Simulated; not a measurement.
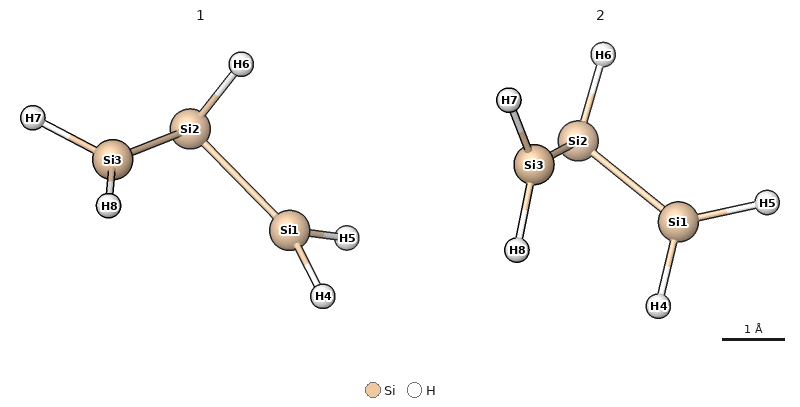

Two geometries of Si3H5 (charge +1), drawn at one scale. One is the start of a relaxation, the other its converged end. A ball-and-stick model, seen at a tilt.

All numbers below come from an electronic-structure code, RKS PBE0-D4/def2-TZVP. Settings: force threshold 0.005 eV/Å; at most 200 steps.

### Which of the two is the end point?

Structure 2 is the relaxed one. The atom that moves furthest after the best rigid fit is H7 (1.53 Å). By element the largest moves are H 1.53 Å, Si 0.36 Å. Among the contacts that change: Si1–Si3 3.509 → 2.855 Å, Si1–Si2 2.323 → 2.219 Å, Si2–H6 1.519 → 1.485 Å, Si1–H5 1.467 → 1.479 Å. Among the angles between lasting bonds that change: Si2–Si1–H4 146.2° → 119.2°, Si1–Si2–H6 93.6° → 114.8°, Si1–Si2–Si3 98.1° → 80.1°. Among other motions, groups turn about Si2–Si3 by about 75°, Si1–Si2 by about 70°. The energy falls by 32.8 kcal/mol in 18 geometry steps. Largest force component: 0.75 eV/Å at the start, 0.0015 eV/Å at the end.

Timing: the PBE0-D4/def2-TZVP relaxation behind this (8 atoms in its input) took 42 s of wall time on 2 threads of Arm Neoverse V2. Command: `dft run in.yaml --threads 2 --pin off --events-out ev --progress --plain --max-ram 4352MiB`. The host was shared, and the program was a development build.
